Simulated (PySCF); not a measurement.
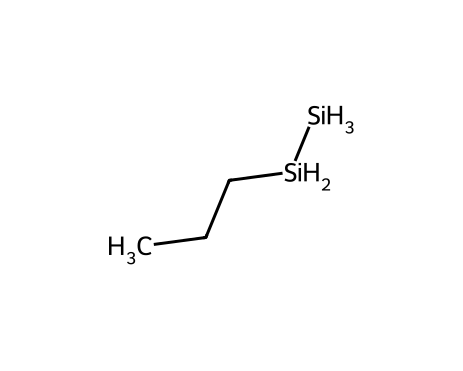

Source: calculation with PySCF.

2D structure.

### Write the SMILES.

CCC[SiH2][SiH3]

### Give the formula, hydrogens included.

C3H12Si2.

### An optimisation with PBE0-D3(BJ)/def2-SVP gave a structure of which point group?

C1. Other conformers may differ.

The PBE0-D3(BJ)/def2-SVP geometry optimisation behind this (17 atoms in its input) took 79 s of wall time on one thread of Arm Neoverse N1, with a peak memory of 0.58 GiB. The host was shared, so the time is rough.
